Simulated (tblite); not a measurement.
Nudged elastic band, with input and output: C$_{5}$H$_{11}$FSi

- system: C$_{5}$H$_{11}$FSi
- method: GFN2-xTB climbing-image nudged elastic band, gas phase (tblite 0.8.0)

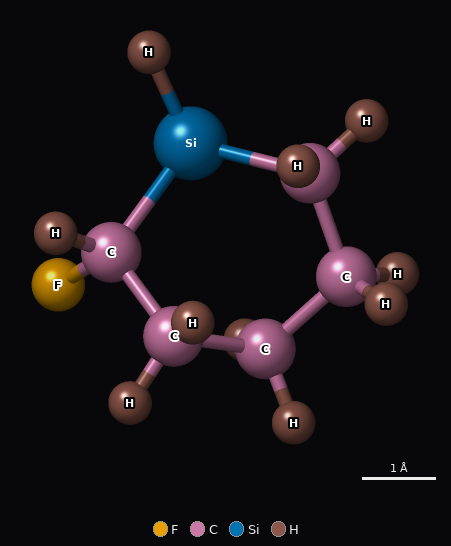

Figure 1. The structure as given in the input (ball-and-stick view, seen on its broad side). Bond lengths as drawn: C–C 1.53 to 1.54 Å, C–F 1.40 Å, C–H 1.09 to 1.10 Å, C–Si 1.90 to 1.93 Å and H–Si 1.46 to 1.47 Å.

### Key numbers

- outcome: converged
- forward barrier: 0.028 eV
- hardware: 1 CPU thread, shared host
- wall time: 1.2 s
- peak memory: 0.2 GiB

### Input file
```
{"job": {"xc": "GFN2-xTB", "basis": "xTB", "kind": "neb"}, "charge": 0, "multiplicity": 1}
F      1.777889    -1.825716     0.702471
C      1.045607    -1.233072    -0.328034
C     -0.440126    -1.399961    -0.024387
C     -0.915492    -0.368328     0.997649
C     -1.188719     1.009841     0.384702
C     -0.172267     1.437562    -0.684539
Si     1.529521     0.627320    -0.450368
H      1.313811    -1.810159    -1.220394
H     -0.603055    -2.408084     0.365377
H     -1.006613    -1.302218    -0.951712
H     -1.828846    -0.721480     1.481453
H     -0.149861    -0.283647     1.772269
H     -1.193594     1.743919     1.192789
H     -2.189007     1.012066    -0.056324
H     -0.100540     2.524250    -0.702021
H     -0.544418     1.147051    -1.669716
H      2.388170     0.853446    -1.617033
H      2.201097     1.026932     0.786378
```

The first line tells a small driver script what to run in tblite; the rest is the geometry in Å.

Run as:
```bash
OMP_NUM_THREADS=1 python <driver script> task.json out
```

### What the program printed
```
image   E - E0 / eV
  0       0.0000
  1       0.0281
  2       0.0226
  3      -0.0087
  4      -0.0697
  5      -0.1232
  6      -0.1416
```

Hardware: one thread of Arm Neoverse V1. The machine was shared with other jobs.
